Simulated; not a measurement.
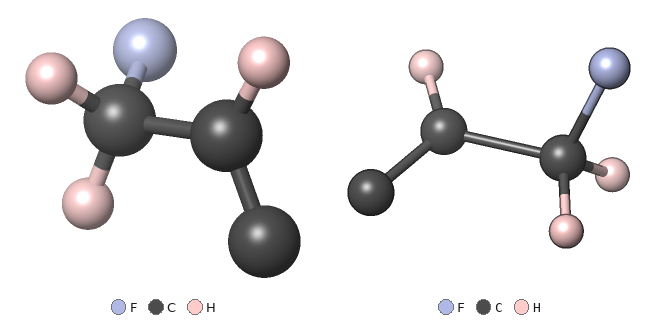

Two views of one molecule.

Identify the structure.

Formula C3H3F. The point group is C1. Coordination: 1 C tetrahedral; 1 C trigonal planar.

The parts below concern this one geometry. Atoms keep their numbers from picture to picture. The geometry was computed by an optimisation with PBE0-D4/def2-TZVP. No frequency run is at hand to confirm it as a minimum.

Electronic properties

No frequency run is at hand to confirm it as a minimum. Level of theory: RKS PBE-D4/def2-TZVPP.

Question: What is the dispersion correction?

Answer: −9.5 kJ/mol.

Dipole moment

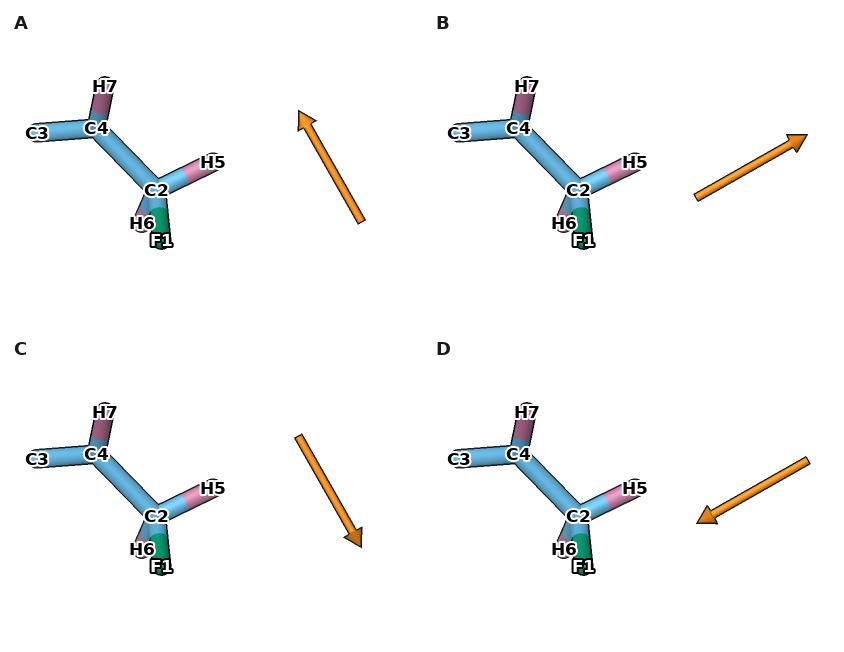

The same molecule four times, each with an arrow. No frequency run is at hand to confirm it as a minimum. Properties computed with RKS PBE0-D4/def2-TZVP.

Question: Which arrow points along the dipole moment, from the negative to the positive end?

Answer: B. The dipole moment is 2.24 D; it points from the side of C3 to the side of H5 (the outermost atoms at the two ends).

Charges

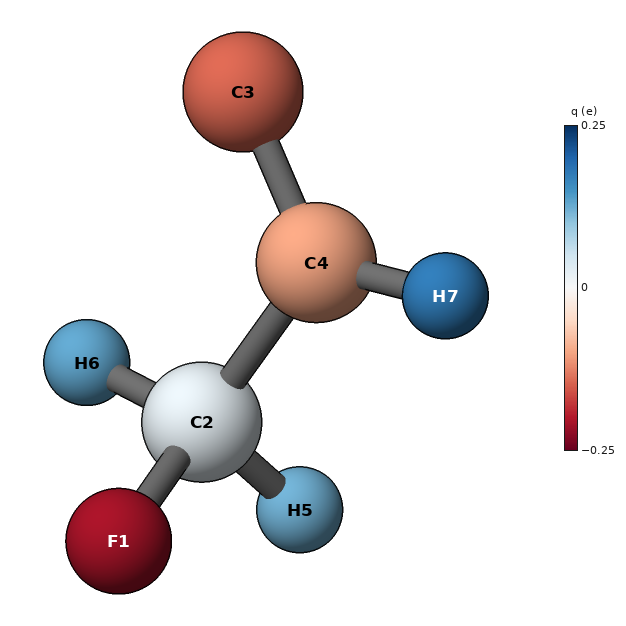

Atoms are coloured by their Mulliken charges. No frequency run is at hand to confirm it as a minimum. Level of theory: RKS PBE0-D4/def2-TZVP.

Question: Which atom carries the highest charge (most positive or least negative)?

Answer: H7 (0.18 e).

Question: And the lowest?

Answer: F1 (−0.21 e).

Give the Mulliken charges atom by atom.

```tsv
atom	value (e)
F1	−0.21
C2	0.02
C3	−0.14
C4	−0.10
H5	0.12
H6	0.13
H7	0.18
```

Mulliken values depend strongly on the basis set and can even reverse the polarity of a bond.

Wall time of the runs with 7 atoms in the input: PBE-D4/def2-TZVPP, 1.5 s; PBE0-D4/def2-TZVP, 27 s. They ran on 2 threads of Arm Neoverse V1. Launch command: `dft run in.yaml --threads 2 --pin off --events-out ev --progress --plain --max-ram 4352MiB`. This isn't a like-for-like benchmark. The hosts were shared, so the times are rough. The program was a development build.
